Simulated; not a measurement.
# Ba: one candidate of a structure search

The task: take a trial cell of Ba to zero force and stress.

Method: DFT PBE, scalar-relativistic, plane waves, PAW.

## Step 1: Starting point

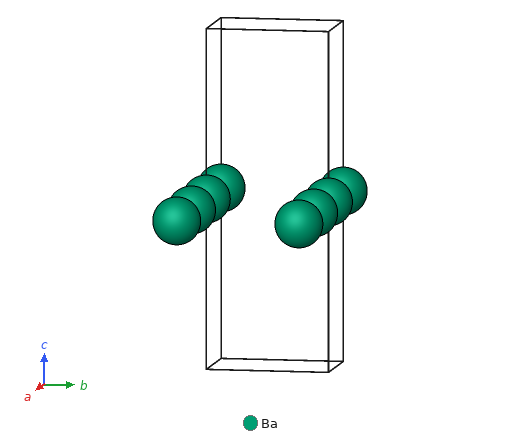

Start, viewed slightly off an axis; barium teal. 3×1×1 cells are drawn. Atoms on the faces are drawn again on the opposite ones.

Coordinates:

```
Ba
1.0
     3.34985    0.00000    0.00000
     0.00000    5.05337    0.00000
     0.00000    0.00000   14.00000
Ba
1
Direct
  0.00000 0.00000 0.50000
```

A structure generator made this guess: random sheet by layer group and Wyckoff sites. Lengths come from tabulated atomic sizes and are only a guess.

It is a sheet, periodic along a and b, with vacuum along c; volumes and pressures of the box carry no meaning, and space groups named for it are those of the box.

## Step 2: A first look at the guess

The input, input.yaml:

```yaml
crystal:
  lattice:
    - [3.34985, 0.0, 0.0]
    - [0.0, 5.053369, 0.0]
    - [0.0, 0.0, 14.0]
  atoms:
    - { symbol: Ba, position: [0.0, 0.0, 0.5] }
  periodic: [true, true, false]
basis:
  ecutwfc: 420
kpoints:
  mp_grid: { grid: [6, 4, 1] }
hamiltonian:
  xc: pbe
scf:
  occupations: { method: gaussian, width: 0.1 }
  lower_state_search: "off"
output:
  forces: true
  stress: true
  eigenvalues: true
```

Run with:

```sh
$ dft run input.yaml --threads 1 --pin off --max-ram 2048MiB --backend cpu --events-out ev --progress --plain --runs-dir out
```

Standard output, shortened:

```text
Warning: crystal.periodic: the lattice vector that does not repeat stood 0.000° off the slab's normal, 14.000 Å along it as the deck builds it. The run solves the slab on a vector along the normal, 23.800 Å long, with every atom where it was (on the deck's vector they left 14.00 Å outside [...]
Warning: RAYON_NUM_THREADS=1 ignored (pool sized by the plan → 1); use --threads N
[...]
Pseudopotentials: kind: paw
Pseudopotential: Ba, paw, valence charge 10, recommended cutoff 420 eV (normal), Ba.paw
Functional definition: PBE
[...]
Crystal: 1 atoms, lattice volume = 402.887 Å³
Basis set: ecut = 420 eV, 7893 PW (Γ), exchange–correlation on 48×72×320 points (8 copies of the dense FFT grid, shifted against one another)
Bands: 9, of which v1, the nominal top of the filled ones, is band 5 counted from 1 (4 counted from 0)
Symmetry: 8 space group operations
Space group: Pmmm (ITA 47), of the structure as read, at distance tolerance 7.4e-5 Å
k-points: 12 of 24
[...]
SCF iter   1: F=—  HF=-5948.213223 eV  |F-HF|=—  |Δ(HF+E_count)|=         —  Δρ=2.35e-3  dr2=6.32e-2  ethr=1.77e-3  ⟨swp⟩=15.0  Hψ=1599  notcnv=0
[...]
SCF iter   7: F=-5948.204242 eV  HF=-5948.204242 eV  |F-HF|=1.79e-7  |Δ(HF+E_count)|=   2.79e-6  Δρ=3.76e-6  dr2=9.82e-8  ethr=1.00e-9  ⟨swp⟩=12.2  Hψ=882  notcnv=0
[...]
SCF converged after 7 iterations
Free energy (F): -5948.204242 eV
[...]
E sigma→0 (E₀):  -5948.193060 eV
Entropy (-TS):   -0.022364 eV (-22.364 meV/atom)
Fermi energy:    -2.434957 eV
[...]
--- Forces (eV/Å), atoms counted from 1 ---
  atom   1  Ba    -0.00000000     0.00000000     0.00000000
[...]
--- 2D stress c σ (N/m, compression-positive) ---
        1.928984       0.000000       0.000000
        0.000000      -1.235394       0.000000
        0.000000       0.000000       0.000000
  P = ½ c Tr σ = 0.3468 N/m
--- Band table (eV; the first three rows and the last of 12) ---
  k-point 0: bands = ["-31.8524", "-17.1741", "-16.9394", "-15.7415", "-4.0945", "-2.5340", "-1.9964 (-1.9965°)", "-1.9100", "-0.6893"]
[...]
  ° read free of the cell's end (the report's vacuum.weakly_bound_levels)
```

It took 8.8 s on 1 thread of Arm Neoverse N1, shared host; peak memory 0.51 GiB.

From the probe: largest force 0.00 eV/Å, gap on this mesh none (metal). A guess like this is first relaxed loosely on the coarse mesh.

## Step 3: Rough relaxation on the coarse mesh

input.yaml, as its differences from that of step 2:

```diff
@@ -21 +21,6 @@
   eigenvalues: true
+relax:
+  adjacent_minimum: "off"
+  f_tol: 0.04
+  max_steps: 70
+  cell: { stress_2d_tol: 0.16 }
```

Run with:

```sh
$ dft run input.yaml --threads 1 --pin off --max-ram 2048MiB --backend cpu --events-out ev --progress --plain --runs-dir out
```

Standard output:

```text
Warning: crystal.periodic: the lattice vector that does not repeat stood 0.000° off the slab's normal, 14.000 Å along it as the deck builds it. The run solves the slab on a vector along the normal, 23.800 Å long, with every atom where it was (on the deck's vector they left 14.00 Å outside them, and the widest stretch free of ions among them is 0.00 Å). A fractional position that the run reports is one of the run's cell, which starts as this one, and not of the deck's: it goes into a deck with that cell's vectors. The slab on that cell runs as it stands in a deck that lists each atom with its symbol and moment, types crystal.periodic and leaves out crystal.checkpoint, crystal.saddle_side, crystal.structure_sha256, crystal.space_group, crystal.setting, crystal.reduce_to_primitive, crystal.supercell, crystal.defects and each atom's wyckoff. Where those keys changed the vectors of the plane, lay the indices of each lattice_plane and lattice_line anew on these rows. Along the normal they count this vector already. An outside_sphere can name other atoms there (type this run's as sites). In the order of the run's atom list the slab is: crystal.lattice: [[3.34985, 0.0, 0.0], [0.0, 5.053369, 0.0], [0.0, 0.0, 23.8]]; position: [0.0, 0.0, 0.2941176470588235];
Warning: RAYON_NUM_THREADS=1 ignored (pool sized by the plan → 1); use --threads N
crystal.periodic: the lattice vector that does not repeat stood 0.000° off the slab's normal, 14.000 Å along it as the deck builds it. The run solves the slab on a vector along the normal, 23.800 Å long, with every atom where it was (on the deck's vector they left 14.00 Å outside them, and the widest stretch free of ions among them is 0.00 Å). A fractional position that the run reports is one of the run's cell, which starts as this one, and not of the deck's: it goes into a deck with that cell's vectors. The slab on that cell runs as it stands in a deck that lists each atom with its symbol and moment, types crystal.periodic and leaves out crystal.checkpoint, crystal.saddle_side, crystal.structure_sha256, crystal.space_group, crystal.setting, crystal.reduce_to_primitive, crystal.supercell, crystal.defects and each atom's wyckoff. Where those keys changed the vectors of the plane, lay the indices of each lattice_plane and lattice_line anew on these rows. Along the normal they count this vector already. An outside_sphere can name other atoms there (type this run's as sites). In the order of the run's atom list the slab is: crystal.lattice: [[3.34985, 0.0, 0.0], [0.0, 5.053369, 0.0], [0.0, 0.0, 23.8]]; position: [0.0, 0.0, 0.2941176470588235];
Engine: dft, aarch64-unknown-linux-gnu
[... 3 set-up lines as earlier in the session ...]
  parameter kappa = 0.804
  parameter beta = 0.06672455060314922
  exchange = pbe_x(kappa = kappa, mu = beta*pi^2/3)
  correlation = pbe_c(beta = beta)
Crystal: 1 atoms, lattice volume = 402.887 Å³
Basis set: ecut = 420 eV, 7893 PW (Γ), exchange–correlation on 48×72×320 points (8 copies of the dense FFT grid, shifted against one another)
Bands: 9, of which v1, the nominal top of the filled ones, is band 5 counted from 1 (4 counted from 0)
[... 2 set-up lines as earlier in the session ...]
k-points: 12 of 24
Non-local potential: Ba, projectors of the file, l = 0: 3, l = 1: 2, l = 2: 2, l = 3: 2
PAW form: soft (Blöchl's): semilocal exchange-correlation on the pseudo side does not see the compensation charge
PAW one-centre angular grid: Ba, 194 points (default); XC on 64 Gauss nodes
Initial density: superposition of atomic densities (neutral atoms: chi_scale 0, normalization atom), corrected by the library's trained network
Initial wavefunctions: pseudopotential atomic-orbital guess
Functional: x = pbe(κ = 0.804, μ = 0.2195149727645171), c = pbe(β = 0.06672455060314922)
SCF iter   1: F=—  HF=-5948.213223 eV  |F-HF|=—  |Δ(HF+E_count)|=         —  Δρ=2.35e-3  dr2=6.32e-2  ethr=1.77e-3  ⟨swp⟩=15.0  Hψ=1599  notcnv=0
preconditioner: auto → LDOS  [metal: Δε(μ)=0.065 eV  Ē_g=1.816 eV  σ=0.100 eV  W_gap=0.33  n_scr=20 (ndim 8)  ℏωp=2.6 eV  f_vac=0.726  D(μ)=3.55/eV (n_scr^D=10)  β→1.0]
SCF iter   2: F=—  HF=-5948.196028 eV  |F-HF|=—  |Δ(HF+E_count)|=   1.72e-2  Δρ=1.01e-3  dr2=5.98e-3  ethr=6.32e-4  ⟨swp⟩=3.3  Hψ=277  notcnv=0
SCF iter   3: F=—  HF=-5948.203530 eV  |F-HF|=—  |Δ(HF+E_count)|=   7.50e-3  Δρ=4.73e-4  dr2=1.98e-3  ethr=5.98e-5  ⟨swp⟩=2.8  Hψ=207  notcnv=0
SCF iter   4: F=—  HF=-5948.203974 eV  |F-HF|=—  |Δ(HF+E_count)|=   4.44e-4  Δρ=1.75e-4  dr2=1.17e-4  ethr=1.98e-5  ⟨swp⟩=2.3  Hψ=151  notcnv=0
SCF iter   5: F=—  HF=-5948.204209 eV  |F-HF|=—  |Δ(HF+E_count)|=   2.35e-4  Δρ=5.80e-5  dr2=1.93e-5  ethr=1.17e-6  ⟨swp⟩=2.7  Hψ=186  notcnv=0
SCF iter   6: F=—  HF=-5948.204239 eV  |F-HF|=—  |Δ(HF+E_count)|=   2.99e-5  Δρ=1.13e-5  dr2=8.09e-7  ethr=1.93e-7  ⟨swp⟩=2.8  Hψ=187  notcnv=0
SCF iter   7: F=-5948.204242 eV  HF=-5948.204242 eV  |F-HF|=1.79e-7  |Δ(HF+E_count)|=   2.79e-6  Δρ=3.76e-6  dr2=9.82e-8  ethr=1.00e-9  ⟨swp⟩=12.2  Hψ=882  notcnv=0
SCF 1 converged in 7 iterations: F = -5948.204242 eV  dr2 = 9.82e-8
relax step   1: F+E_penalty+E_count = -5948.20424176 eV  Δ(F+E_penalty+E_count) = +0.000e0 eV  max|allowed force component| = 0.000e0 eV/Å  Δτ_max = 0.0000 Å  P = +0.347 N/m  Ω = 402.887 Å³  fix = [c, alpha, beta]  reactions: c +0.000 N/m  (7 SCF iters, dr2 threshold 1.00e-7 eV, accepted)
Crystal: 1 atoms, lattice volume = 401.717 Å³
Basis set: ecut = 420 eV, 7797 PW (Γ), exchange–correlation on 48×72×320 points (8 copies of the dense FFT grid, shifted against one another)
Initial density: handed on by an earlier stage of this run
Initial wavefunctions: those handed on with the density
iter 1 solved again at ethr=2.77e-4 eV; its pass at ethr=3.10e-3 eV (dr2=2.77e-2 eV) is discarded
SCF iter   1: F=—  HF=-5948.283406 eV  |F-HF|=—  |Δ(HF+E_count)|=         —  Δρ=1.58e-3  dr2=2.83e-2  ethr=2.77e-4  ⟨swp⟩=1.4  Hψ=1459  notcnv=0
preconditioner: auto → LDOS  [insulator: Δε(μ)=0.103 eV  Ē_g=1.734 eV  σ=0.100 eV  W_gap=0.50  n_scr=20 (ndim 8)  ℏωp=2.6 eV  f_vac=0.717  D(μ)=3.97/eV (n_scr^D=16)  ε∞_Penn≈3.3  β→1.0]
SCF iter   2: F=—  HF=-5948.271686 eV  |F-HF|=—  |Δ(HF+E_count)|=   1.17e-2  Δρ=8.22e-4  dr2=1.49e-3  ethr=2.77e-4  ⟨swp⟩=2.3  Hψ=170  notcnv=0
SCF iter   3: F=—  HF=-5948.277238 eV  |F-HF|=—  |Δ(HF+E_count)|=   5.55e-3  Δρ=4.21e-4  dr2=1.07e-3  ethr=1.49e-5  ⟨swp⟩=2.9  Hψ=209  notcnv=0
SCF iter   4: F=—  HF=-5948.277858 eV  |F-HF|=—  |Δ(HF+E_count)|=   6.20e-4  Δρ=1.03e-4  dr2=3.42e-5  ethr=1.07e-5  ⟨swp⟩=2.4  Hψ=141  notcnv=0
SCF iter   5: F=—  HF=-5948.277935 eV  |F-HF|=—  |Δ(HF+E_count)|=   7.67e-5  Δρ=2.95e-5  dr2=2.84e-6  ethr=3.42e-7  ⟨swp⟩=2.4  Hψ=185  notcnv=0
SCF iter   6: F=—  HF=-5948.277944 eV  |F-HF|=—  |Δ(HF+E_count)|=   8.91e-6  Δρ=9.69e-6  dr2=4.37e-7  ethr=2.84e-8  ⟨swp⟩=2.8  Hψ=176  notcnv=0
SCF iter   7: F=-5948.277945 eV  HF=-5948.277945 eV  |F-HF|=8.32e-8  |Δ(HF+E_count)|=   1.63e-6  Δρ=2.10e-6  dr2=2.89e-8  ethr=1.00e-9  ⟨swp⟩=9.5  Hψ=806  notcnv=0
SCF 2 converged in 7 iterations: F = -5948.277945 eV  dr2 = 2.89e-8
relax step   2: F+E_penalty+E_count = -5948.27794522 eV  Δ(F+E_penalty+E_count) = -7.370e-2 eV  max|allowed force component| = 0.000e0 eV/Å  Δτ_max = 0.0000 Å  P = +0.252 N/m  Ω = 401.717 Å³  energy of the carried Pulay correction = +2.188e-6 eV  fix = [c, alpha, beta]  reactions: c +0.000 N/m  (7 SCF iters, dr2 threshold 1.00e-7 eV, accepted)
Crystal: 1 atoms, lattice volume = 398.258 Å³
Basis set: ecut = 420 eV, 7735 PW (Γ), exchange–correlation on 48×72×320 points (8 copies of the dense FFT grid, shifted against one another)
iter 1 solved again at ethr=5.70e-4 eV; its pass at ethr=3.10e-3 eV (dr2=5.70e-2 eV) is discarded
SCF iter   1: F=—  HF=-5948.438437 eV  |F-HF|=—  |Δ(HF+E_count)|=         —  Δρ=2.23e-3  dr2=5.76e-2  ethr=5.70e-4  ⟨swp⟩=1.6  Hψ=1555  notcnv=0
preconditioner: auto → LDOS  [metal: Δε(μ)=0.066 eV  Ē_g=1.773 eV  σ=0.100 eV  W_gap=0.34  n_scr=20 (ndim 8)  ℏωp=2.6 eV  f_vac=0.718  D(μ)=2.46/eV (n_scr^D=8)  β→1.0]
SCF iter   2: F=—  HF=-5948.423351 eV  |F-HF|=—  |Δ(HF+E_count)|=   1.51e-2  Δρ=8.96e-4  dr2=6.68e-3  ethr=5.70e-4  ⟨swp⟩=2.1  Hψ=139  notcnv=0
SCF iter   3: F=—  HF=-5948.425250 eV  |F-HF|=—  |Δ(HF+E_count)|=   1.90e-3  Δρ=3.04e-4  dr2=5.25e-4  ethr=6.68e-5  ⟨swp⟩=2.9  Hψ=178  notcnv=0
SCF iter   4: F=—  HF=-5948.425695 eV  |F-HF|=—  |Δ(HF+E_count)|=   4.45e-4  Δρ=1.12e-4  dr2=1.06e-4  ethr=5.25e-6  ⟨swp⟩=2.5  Hψ=172  notcnv=0
SCF iter   5: F=—  HF=-5948.425732 eV  |F-HF|=—  |Δ(HF+E_count)|=   3.65e-5  Δρ=2.35e-5  dr2=6.58e-6  ethr=1.06e-6  ⟨swp⟩=2.7  Hψ=170  notcnv=0
SCF iter   6: F=—  HF=-5948.425734 eV  |F-HF|=—  |Δ(HF+E_count)|=   2.34e-6  Δρ=8.50e-6  dr2=4.57e-7  ethr=6.58e-8  ⟨swp⟩=2.7  Hψ=185  notcnv=0
SCF iter   7: F=-5948.425735 eV  HF=-5948.425735 eV  |F-HF|=2.40e-8  |Δ(HF+E_count)|=   4.86e-7  Δρ=3.05e-6  dr2=4.67e-8  ethr=1.00e-9  ⟨swp⟩=11.2  Hψ=858  notcnv=0
SCF 3 converged in 7 iterations: F = -5948.425735 eV  dr2 = 4.67e-8
relax step   3: F+E_penalty+E_count = -5948.42573481 eV  Δ(F+E_penalty+E_count) = -1.478e-1 eV  max|allowed force component| = 0.000e0 eV/Å  Δτ_max = 0.0000 Å  P = +0.177 N/m  Ω = 398.258 Å³  energy of the carried Pulay correction = +7.743e-6 eV  fix = [c, alpha, beta]  reactions: c +0.000 N/m  (7 SCF iters, dr2 threshold 1.00e-7 eV, accepted)
[... 12 lines left out ...]
relax step   4: F+E_penalty+E_count = -5948.54704149 eV  Δ(F+E_penalty+E_count) = -1.213e-1 eV  max|allowed force component| = 0.000e0 eV/Å  Δτ_max = 0.0000 Å  P = +0.126 N/m  Ω = 393.020 Å³  energy of the carried Pulay correction = +1.512e-5 eV  fix = [c, alpha, beta]  reactions: c +0.000 N/m  (7 SCF iters, dr2 threshold 1.00e-7 eV, accepted)
[... 11 lines left out ...]
relax step   5: F+E_penalty+E_count = -5948.62232802 eV  Δ(F+E_penalty+E_count) = -7.529e-2 eV  max|allowed force component| = 0.000e0 eV/Å  Δτ_max = 0.0000 Å  P = +0.204 N/m  Ω = 385.683 Å³  energy of the carried Pulay correction = +2.476e-5 eV  fix = [c, alpha, beta]  reactions: c +0.000 N/m  (6 SCF iters, dr2 threshold 1.00e-7 eV, accepted)
[... 12 lines left out ...]
relax step   6: F+E_penalty+E_count = -5948.65295853 eV  Δ(F+E_penalty+E_count) = -3.063e-2 eV  max|allowed force component| = 0.000e0 eV/Å  Δτ_max = 0.0000 Å  P = +0.233 N/m  Ω = 387.926 Å³  energy of the carried Pulay correction = +2.433e-5 eV  fix = [c, alpha, beta]  reactions: c +0.000 N/m  (6 SCF iters, dr2 threshold 1.00e-7 eV, accepted)
[... 11 lines left out ...]
relax step   7: F+E_penalty+E_count = -5948.65752796 eV  Δ(F+E_penalty+E_count) = -4.569e-3 eV  max|allowed force component| = 0.000e0 eV/Å  Δτ_max = 0.0000 Å  P = -0.003 N/m  Ω = 402.604 Å³  energy of the carried Pulay correction = +9.941e-6 eV  fix = [c, alpha, beta]  reactions: c +0.000 N/m  (6 SCF iters, dr2 threshold 1.00e-7 eV, accepted)
Basis set: ecut = 420 eV, 7855 PW (Γ), exchange–correlation on 60×60×320 points (8 copies of the dense FFT grid, shifted against one another)
Initial wavefunctions: pseudopotential atomic-orbital guess (no wavefunctions were taken with the density)
iter 1 solved again at ethr=1.41e-5 eV; its pass at ethr=3.10e-3 eV (dr2=1.41e-3 eV) is discarded
SCF iter   1: F=—  HF=-5948.660198 eV  |F-HF|=—  |Δ(HF+E_count)|=         —  Δρ=1.22e-4  dr2=8.79e-6  ethr=1.41e-5  ⟨swp⟩=3.4  Hψ=1850  notcnv=0
eigensolver tolerance schedule: the retry pair's looser diagonalisation over-reported the residual by 159.35 of it (diagonalisation noise at 2.68 of the residual, at the tolerance the schedule requests for it); recorded, not acted on — ethr = c·dr2/N_el stays at c = 1.0e-1
preconditioner: auto → LDOS  [insulator: Δε(μ)=0.111 eV  Ē_g=1.792 eV  σ=0.100 eV  W_gap=0.57  n_scr=10 (ndim 8)  ℏωp=2.6 eV  f_vac=0.715  D(μ)=2.49/eV (n_scr^D=8)  ε∞_Penn≈3.1  β→1.0]
SCF iter   2: F=—  HF=-5948.660226 eV  |F-HF|=—  |Δ(HF+E_count)|=   2.89e-5  Δρ=7.19e-6  dr2=1.02e-7  ethr=8.79e-8  ⟨swp⟩=3.2  Hψ=210  notcnv=0
SCF iter   3: F=—  HF=-5948.660252 eV  |F-HF|=—  |Δ(HF+E_count)|=   2.55e-5  Δρ=1.24e-6  dr2=9.32e-9  ethr=1.02e-9  ⟨swp⟩=3.3  Hψ=214  notcnv=0
SCF iter   4: F=—  HF=-5948.660252 eV  |F-HF|=—  |Δ(HF+E_count)|=   2.25e-8  Δρ=3.28e-7  dr2=3.40e-10  ethr=9.32e-11  ⟨swp⟩=2.9  Hψ=204  notcnv=0
SCF iter   5: F=-5948.660252 eV  HF=-5948.660252 eV  |F-HF|=3.16e-10  |Δ(HF+E_count)|=   1.87e-9  Δρ=1.26e-7  dr2=9.49e-11  ethr=1.02e-12  ⟨swp⟩=9.6  Hψ=723  notcnv=0
SCF 8 converged in 5 iterations: F = -5948.660252 eV  dr2 = 9.49e-11
relax step   8: F+E_penalty+E_count = -5948.66025198 eV  Δ(F+E_penalty+E_count) = -2.724e-3 eV  max|allowed force component| = 0.000e0 eV/Å  Δτ_max = 0.0000 Å  P = +0.030 N/m  Ω = 402.604 Å³  fix = [c, alpha, beta]  reactions: c +0.000 N/m  stress off target by 1.02e-1 N/m on what of the cell is left free  SCF on the basis re-selected at this cell (its energy is not comparable with the rows above)  (5 SCF iters)
basis re-selected at this cell: Δ(F+E_penalty+E_count) = -2.724e-3 eV, ΔP = +0.033 N/m vs the last step (what re-selecting the basis moved, of the pressure what is left beyond the Pulay correction that the steps carried, after the strain that the cell walked since its last selection, with what the two solves' SCF thresholds leave and, on support functions, any second-order correction that the steps lacked; it is no measure of the basis error at this ecutwfc). The dense FFT grid was sized anew with the basis: this SCF ran on 30×30×160 points, the steps before it on 24×36×160, so part of this shift can come from that change (see relax.cell in the input reference). This SCF's stress stands 1.02e-1 N/m from its target on what of the cell is left free (relax.cell.stress_2d_tol is 1.60e-1 N/m) and its largest allowed force component is 0.00e0 eV/Å (relax.f_tol is 4.00e-2 eV/Å): within both
SCF converged after 5 iterations
Free energy (F): -5948.660252 eV
Harris-Foulkes:  -5948.660252 eV  (|F-HF|=3.16e-10)
Internal energy: -5948.647790 eV  (E = F + TS)
E sigma→0 (E₀):  -5948.654021 eV
Entropy (-TS):   -0.012462 eV (-12.462 meV/atom)
Fermi energy:    -2.353312 eV
--- Per-component energies (eV) ---
  E_band       = -172.687842
  E_kinetic    = 165.831969
  E_local      = -3149.580625  (includes V_loc(G=0)·N_el)
  E_nonlocal   = 57.135670
  E_hartree    = 1461.112091
  E_xc         = -165.739866
  E_vxc        = -132.533972  (∫ρ·V_xc dr)
  E_paw        = -5225.828048  (= ΣΔE_a)
  E_vpaw       = -35.764883  (= ΣTr[D̂ρ^β])
  E_aug_tail   = -0.000002  (compensation charges beyond the density's cutoff)
  E_ewald      = 908.421021
  E_smearing   = -0.012462  (= −TS)
  E_closure    = 0.000000  (closes the sum)
  Σ components = -5948.660252   (vs F -5948.660252, Δ=0.00e0)
--- Forces (eV/Å), atoms counted from 1 ---
  atom   1  Ba    -0.00000000     0.00000000     0.00000000
  max |Σ_I F_I| component: 1.28e-25 eV/Å
--- 2D stress c σ (N/m, compression-positive) ---
        0.101873      -0.000000       0.000000
       -0.000000      -0.042020       0.000000
        0.000000       0.000000       0.000000
  P = ½ c Tr σ = 0.0299 N/m
--- Band table (eV; the first three rows and the last of 12) ---
  k-point 0: bands = ["-31.9782", "-17.3029", "-16.8333", "-16.8143", "-4.4267", "-2.2969", "-2.0575", "-2.0090", "-0.0096"]
  k-point 1: bands = ["-31.9600", "-17.2745", "-17.0722", "-16.8106", "-3.6591", "-2.1366", "-1.8402", "-1.3758", "-0.2624"]
  k-point 2: bands = ["-31.9416", "-17.3127", "-17.2458", "-16.7877", "-2.6392", "-2.4341", "-1.4131", "-1.1048", "-0.0427"]
  k-point 11: bands = ["-31.9078", "-17.2477", "-17.2445", "-17.1953", "-3.0620", "-1.5913", "-1.5696", "-0.3888", "0.9524"]
--- Relaxed structure (7 steps of the walk, 7 accepted, 1 SCFs on fresh bases) ---
  F+E_penalty+E_count = -5948.66025198 eV   max|allowed force component| = 0.000e0 eV/Å   (the final SCF, on the basis selected at the relaxed cell)
  cell:  # Å, volume = 402.6038 Å³
    - [4.123009663280022, 0.0, 0.0]
    - [0.0, 4.102858511082575, 0.0]
    - [0.0, 0.0, 23.8]
  atoms:
    - { symbol: Ba, position: [0.0, 0.0, 0.2941176470588235] }
```

Wall time 76 s (1 thread of Arm Neoverse N1, shared host); peak memory 0.53 GiB.

The steps of the relaxation:

| step | energy from step 1 (eV/cell) | largest force component (eV/Å) | area (Å²) |
| --- | --- | --- | --- |
| 1 | 0.0000 | 0.0000 | 16.928 |
| 2 | -0.0737 | 0.0000 | 16.879 |
| 3 | -0.2215 | 0.0000 | 16.734 |
| 4 | -0.3428 | 0.0000 | 16.513 |
| 5 | -0.4181 | 0.0000 | 16.205 |
| 6 | -0.4487 | 0.0000 | 16.299 |
| 7 | -0.4533 | 0.0000 | 16.916 |
| 8 | -0.4560 | 0.0000 | 16.916 |

Step 1 is the start. The plane-wave basis is chosen anew at step 8, where the geometry repeats and the energy can jump. The program itself set the box along c to 23.8 Å, to cut off the images.

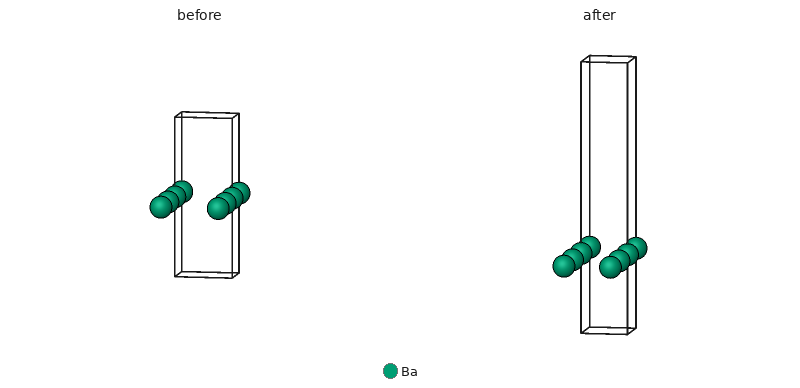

The sheet before (left) and after (right) the relaxation, at one scale.

|  | before | after |
| --- | --- | --- |
| a (Å) | 3.350 | 4.123 |
| b (Å) | 5.053 | 4.103 |
| γ (°) | 90.0 | 90.0 |
| area (Å²/atom) | 16.93 | 16.92 |
| thickness between outermost nuclei (Å) | 0.00 | 0.00 |
| shortest distance (Å) | 3.350 | 4.103 |
| layer group | pmmm (No. 37) | pmmm (No. 37) |

[end of part 1 of 2]
